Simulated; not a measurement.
**Geometry relaxation of ZrH$_{2}$ClF$_{3}$ (part 1 of 2)**

System: ZrH$_{2}$ClF$_{3}$.
Method: RKS PBE0-D4/def2-mTZVP.

The input holds or restrains some coordinates. It belongs to a series of runs on one base structure; here: pulled along the bonds that form and break, towards end B. Figures and captions count atoms from 1; the log counts them from 0 in places.

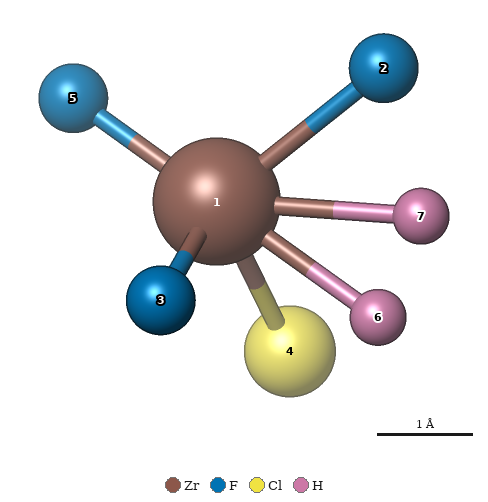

Figure 1. The input geometry (ball-and-stick view, seen at a tilt; atoms are numbered from 1 in the order of the input). Sticks mark near contacts. Bond lengths as drawn: Cl–Zr 2.52 Å, F–Zr 1.98 to 2.33 Å and H–Zr 2.15 to 2.26 Å.

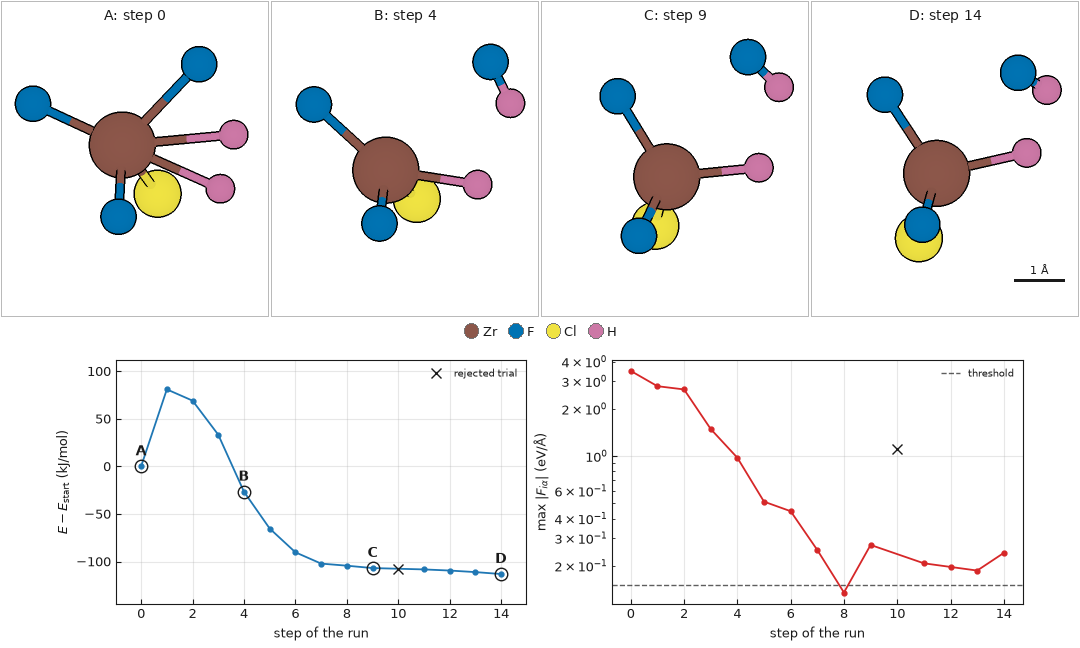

Figure 2. Frames of the restrained relaxation (ball-and-stick view, seen at a tilt) above the curves, on which the letters mark them (the first geometry is step 0 here and step 1 in the log).

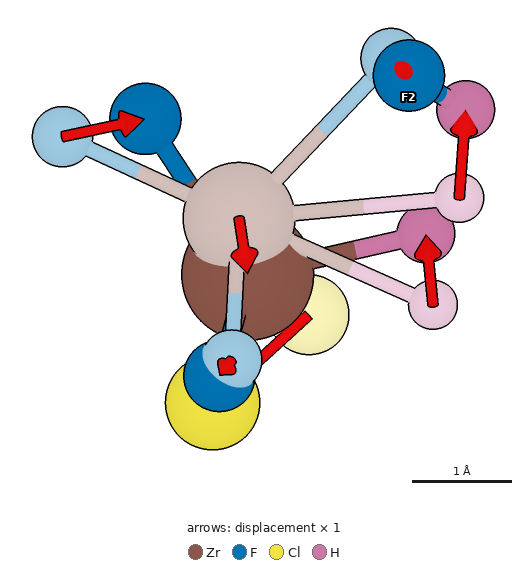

Figure 3. Start (faint) and end (solid) with the displacements as red arrows, at true length (ball-and-stick view, seen at a tilt). The two geometries are laid on each other by the best rigid fit. The largest move after the best rigid fit is that of Cl4, 1.32 Å. Largest moves by element: Cl 1.32 Å, H 1.03 Å, F 0.90 Å, Zr 0.68 Å. Among the contacts that change: Zr1–F2 2.330 → 3.174 Å, Zr1–H7 2.262 → 3.011 Å, F2–H7 1.608 → 0.930 Å, Zr1–H6 2.150 → 1.854 Å. New bonds form: F2–H7 (1.61 → 0.93 Å). Bonds break: Zr1–F2 (2.33 → 3.17 Å), Zr1–H7 (2.26 → 3.01 Å). Among the angles that change: F5–Zr1–H6 173.5° → 110.2°, Cl4–Zr1–H6 64.5° → 102.5°, F3–Zr1–H6 75.6° → 108.9°. Over 14 geometry steps the energy falls by 113.1 kJ/mol. The largest force component goes from 3.5 to 0.24 eV/Å. The line search rejected the trial step at point 10 (counted from 0) and went back. (Atoms are counted from 1 in the order of the input.)

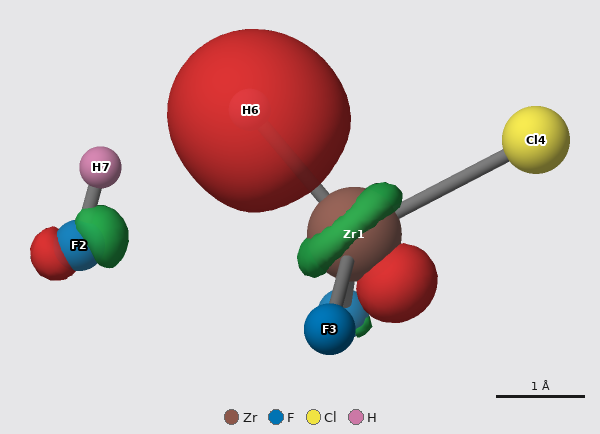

Figure 4. The HOMO at ±0.2 Å⁻³ᐟ² (green and red are the two phases), seen face on. Its weight (Hirshfeld) is mainly on H6 (50 %) and Zr1 (40 %). Its energy is −9.65 eV.

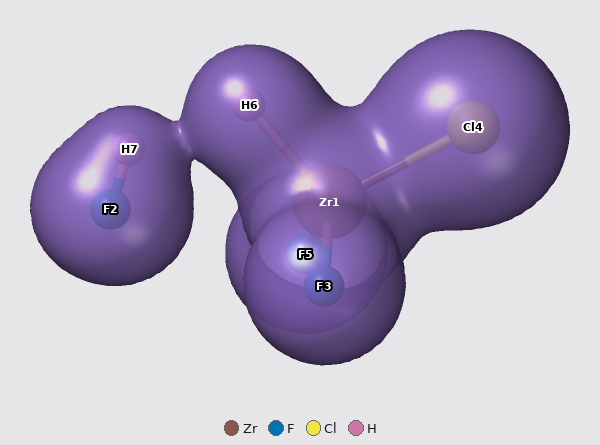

Figure 5. Isosurface of the total electron density at 0.1 e/Å³ (purple), seen face on. At this value the surface is in one piece. It is pinched off along the Zr···F (3.17 Å) contacts. On the grid the lowest density along these lines, outside the cores, is 0.05 e/Å³ (Zr···F, 3.17 Å), 0.93 e/Å³ (Zr–F, 1.89 Å), 0.59 e/Å³ (Zr–Cl, 2.34 Å) and 2.4 e/Å³ (F–H, 0.93 Å).

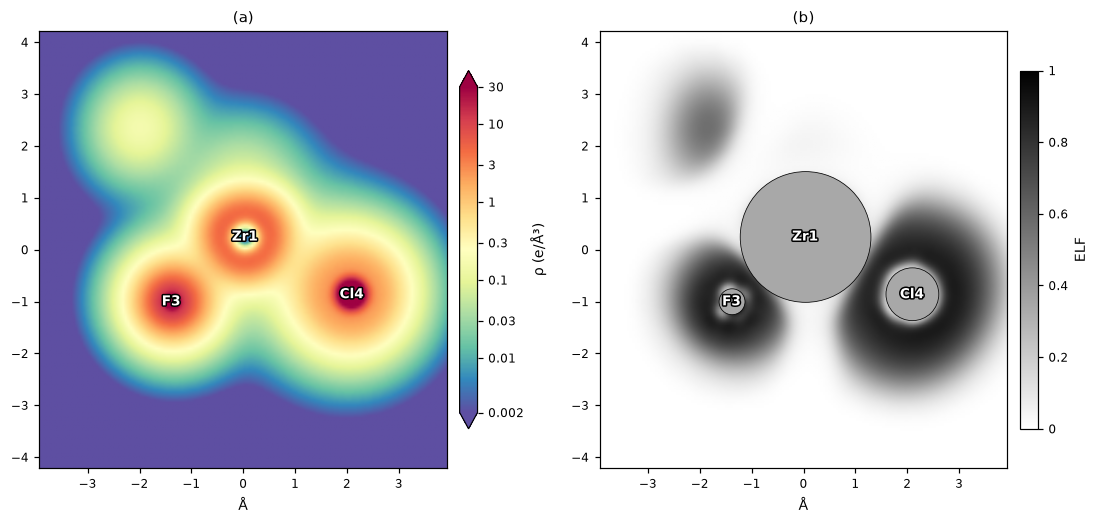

Figure 6. (a) total electron density; (b) electron localisation function on the plane of atoms F3, Zr1 and Cl4. Grey discs, where drawn, cover atomic cores. The section cuts through Zr, F and Cl sites. Zr–F (1.89 Å): ρ at the midpoint is about 0.98 e/Å³; the ELF peaks at about 0.85 in the valence shell of F, 0.5 Å from its nucleus, and drops to about 0.25 between the two atoms. Zr–Cl (2.34 Å): ρ is about 0.59 e/Å³ halfway; the ELF peaks at about 0.85 in the valence shell of Cl, 0.8 Å from its nucleus, and is about 0.35 at the midpoint.

These pictures come from the run below.

## Input
```yaml
crystal:
  periodic: [false, false, false]
  atoms:
    - { symbol: Zr, position_ang: [0.0, 0.0, 0.0] }
    - { symbol: F, position_ang: [0.0, 0.0, 2.33] }
    - { symbol: F, position_ang: [1.8671, 0.0, -0.6593] }
    - { symbol: Cl, position_ang: [-1.1869, 2.0563, -0.8392] }
    - { symbol: F, position_ang: [-0.9326, -1.6157, -0.6593] }
    - { symbol: H, position_ang: [0.806, 1.8744, 0.6779] }
    - { symbol: H, position_ang: [0.5859, 1.3625, 1.7078] }
basis:
  gaussian: { orbitals: def2-mTZVP }
hamiltonian:
  xc: pbe0
  dispersion: d4
relax:
  f_tol: 0.15
  max_steps: 25
  restrain:
    - { distance: [0, 5], at: 1.85, k: 30.0 }
    - { distance: [6, 1], at: 0.92, k: 30.0 }
    - { distance: [0, 1], at: 3.18, k: 30.0 }
    - { distance: [6, 5], at: 1.86, k: 30.0 }
output:
  orbitals: {}
```

Run as:
```bash
dft run input.yaml --threads 4 --pin off --max-ram 5120MiB --backend cpu --events-out ev --progress --plain --runs-dir out
```

## The program's output
```
The last accepted step is kept in [file] (removed where the run ends without a failure and the disk answers)
Engine: dft, aarch64-unknown-linux-gnu
Functional definition: PBE0
  parameter a = 0.25
  parameter kappa = 0.804
  parameter beta = 0.06672455060314922
  exchange = (1 - a)*pbe_x(kappa = kappa, mu = beta*pi^2/3) + a*exact_x
  correlation = pbe_c(beta = beta)
1172 factors; integrals over basis functions are off by at most 4.8e-4 eV
mean field evaluation 1: about -21974.3008 eV, gradient 7.0e1 eV
mean field evaluation 2: about -21848.6617 eV, gradient 2.9e2 eV
mean field evaluation 4: about -21981.9868 eV, gradient 1.9e1 eV
mean field evaluation 8: about -21982.6371 eV, gradient 3.8e-1 eV
mean field evaluation 16: about -21982.6374 eV, gradient 4.9e-5 eV
mean field -21982.63738525 eV, -807.8470235413 hartree, gradient 5.0e-5 eV, S^2 0.000000; 0 other end points of the search recorded, 0 dependent functions left out
the calculation of the forces begins
reference -21982.63743323 eV, -807.8470253043 hartree; 29, 29 occupied and 89, 89 virtual orbitals, 1172 factors
relax step   1: F+E_penalty+E_count = -21982.76386138 eV  Δ(F+E_penalty+E_count) = +0.000e0 eV  max|allowed force component| = 3.489e0 eV/Å  E_restraint = 26.41654849 eV  max|allowed force component, restraints' pulls added| = 2.531e1 eV/Å  Δτ_max = 0.0000 Å  (29 SCF iters, accepted)
  distance Zr 0 - H 5 = 2.1500 Å
  distance H 6 - F 1 = 1.6084 Å
  distance Zr 0 - F 1 = 2.3300 Å
  distance H 6 - H 5 = 1.1710 Å
these checks for a lower state are left out or cut short: starts, cluster_reference, orbital_swaps, neighbouring_geometries, increment
1172 factors; integrals over basis functions are off by at most 7.7e-4 eV
mean field -21981.80253349 eV, -807.8163433048 hartree, gradient 2.6e-5 eV, S^2 0.000000; 0 other end points of the search recorded, 0 dependent functions left out
[... from here on the field's lines of each further geometry are left out, up to the last ...]
relax step   2: F+E_penalty+E_count = -21981.92512930 eV  Δ(F+E_penalty+E_count) = +8.387e-1 eV  max|allowed force component| = 2.789e0 eV/Å  E_restraint = 12.39481202 eV  max|allowed force component, restraints' pulls added| = 1.750e1 eV/Å  Δτ_max = 0.1950 Å  (38 SCF iters, accepted)
relax step   3: F+E_penalty+E_count = -21982.04799929 eV  Δ(F+E_penalty+E_count) = -1.229e-1 eV  max|allowed force component| = 2.659e0 eV/Å  E_restraint = 3.82885970 eV  max|allowed force component, restraints' pulls added| = 9.315e0 eV/Å  Δτ_max = 0.1986 Å  (40 SCF iters, accepted)
relax step   4: F+E_penalty+E_count = -21982.41924782 eV  Δ(F+E_penalty+E_count) = -3.712e-1 eV  max|allowed force component| = 1.488e0 eV/Å  E_restraint = 0.31327207 eV  max|allowed force component, restraints' pulls added| = 4.160e0 eV/Å  Δτ_max = 0.1939 Å  (40 SCF iters, accepted)
relax step   5: F+E_penalty+E_count = -21983.03990112 eV  Δ(F+E_penalty+E_count) = -6.207e-1 eV  max|allowed force component| = 9.761e-1 eV/Å  E_restraint = 0.03596015 eV  max|allowed force component, restraints' pulls added| = 8.078e-1 eV/Å  Δτ_max = 0.1947 Å  (33 SCF iters, accepted)
relax step   6: F+E_penalty+E_count = -21983.44089703 eV  Δ(F+E_penalty+E_count) = -4.010e-1 eV  max|allowed force component| = 5.128e-1 eV/Å  E_restraint = 0.01136406 eV  max|allowed force component, restraints' pulls added| = 8.801e-1 eV/Å  Δτ_max = 0.1944 Å  (32 SCF iters, accepted)
relax step   7: F+E_penalty+E_count = -21983.69971334 eV  Δ(F+E_penalty+E_count) = -2.588e-1 eV  max|allowed force component| = 4.456e-1 eV/Å  E_restraint = 0.00230585 eV  max|allowed force component, restraints' pulls added| = 4.456e-1 eV/Å  Δτ_max = 0.1988 Å  (38 SCF iters, accepted)
relax step   8: F+E_penalty+E_count = -21983.82269756 eV  Δ(F+E_penalty+E_count) = -1.230e-1 eV  max|allowed force component| = 2.523e-1 eV/Å  E_restraint = 0.00132181 eV  max|allowed force component, restraints' pulls added| = 1.856e-1 eV/Å  Δτ_max = 0.1999 Å  (32 SCF iters, accepted)
relax step   9: F+E_penalty+E_count = -21983.84554305 eV  Δ(F+E_penalty+E_count) = -2.285e-2 eV  max|allowed force component| = 1.352e-1 eV/Å  E_restraint = 0.00219019 eV  max|allowed force component, restraints' pulls added| = 2.883e-1 eV/Å  Δτ_max = 0.1998 Å  (30 SCF iters, accepted)
relax step  10: F+E_penalty+E_count = -21983.87134710 eV  Δ(F+E_penalty+E_count) = -2.580e-2 eV  max|allowed force component| = 2.717e-1 eV/Å  E_restraint = 0.00208322 eV  max|allowed force component, restraints' pulls added| = 1.498e-1 eV/Å  Δτ_max = 0.1995 Å  (33 SCF iters, accepted)
relax step  11: F+E_penalty+E_count = -21983.88135806 eV  Δ(F+E_penalty+E_count) = -1.001e-2 eV  max|allowed force component| = 1.112e0 eV/Å  E_restraint = 0.02971232 eV  max|allowed force component, restraints' pulls added| = 2.208e0 eV/Å  Δτ_max = 0.1957 Å  (33 SCF iters, rejected (line search))
relax step  12: F+E_penalty+E_count = -21983.88613171 eV  Δ(F+E_penalty+E_count) = -1.478e-2 eV  max|allowed force component| = 2.075e-1 eV/Å  E_restraint = 0.00284279 eV  max|allowed force component, restraints' pulls added| = 1.636e-1 eV/Å  Δτ_max = 0.0950 Å  (33 SCF iters, accepted)
relax step  13: F+E_penalty+E_count = -21983.89835765 eV  Δ(F+E_penalty+E_count) = -1.223e-2 eV  max|allowed force component| = 1.968e-1 eV/Å  E_restraint = 0.00433881 eV  max|allowed force component, restraints' pulls added| = 6.272e-1 eV/Å  Δτ_max = 0.0956 Å  (32 SCF iters, accepted)
```

Timing: the PBE0-D4/def2-mTZVP relaxation behind this (7 atoms in its input) needed 30 s of wall time on 4 threads of Arm Neoverse V2, with a peak memory of 0.27 GiB. The host was shared with other jobs. The program was a development build.
